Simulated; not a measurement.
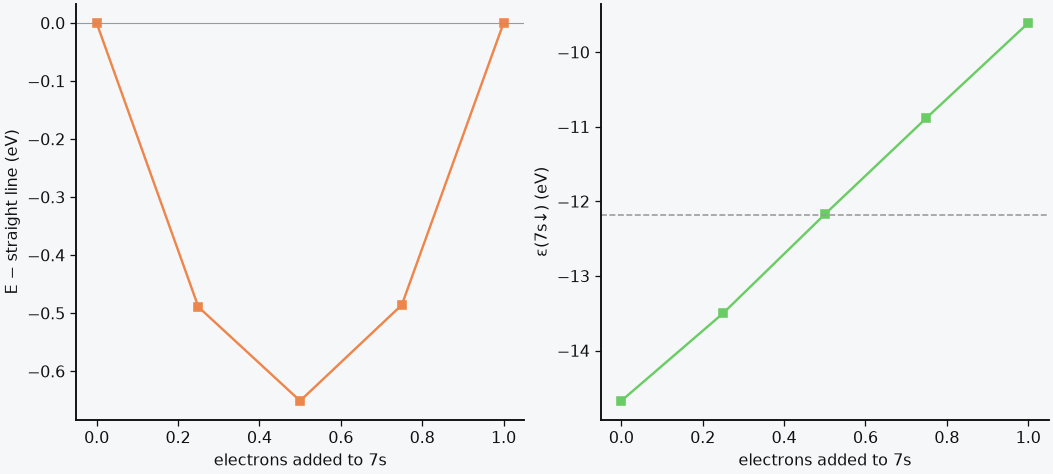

The occupation of the 7s shell is varied from Pa²⁺ ([Rn] 5f2 7s1 (high spin)) to Pa⁺ ([Rn] 5f2 7s2 (high spin)), with spherical fractional occupations. The plot shows the total energy less the straight line between the end points, and the eigenvalue of 7s↓ (the dashed line is minus the energy to take the whole electron out). The values are computed.

> Was this Hartree-Fock or a semilocal functional, and how does the plot tell?

It was a semilocal functional (LDA, GGA or meta-GGA): scalar-relativistic Kohn-Sham, PBE, spin-polarised, spherical densities, finite nucleus, computed with the in-house radial solver. The curve is convex (below the straight line), with the largest deviation among the points computed, −0.65 eV, at 0.5. The end points differ by 12.2 eV, the energy to take the electron out. The eigenvalue, which is the slope of the energy (Janak's theorem), moves from −14.7 eV at 0 to −9.61 eV at 1; for a straight line it would stay constant, and a parabola would sag by an eighth of this change, scaled to a whole electron, 0.63 eV. Convexity is the delocalisation error: fractional charges are too low in energy. For an s shell Hartree-Fock would as a rule bend the other way.

Time and hardware: 5 timed runs behind this needed 0.36 to 0.39 s of wall time each (median 0.36 s), on one thread (processor not recorded).
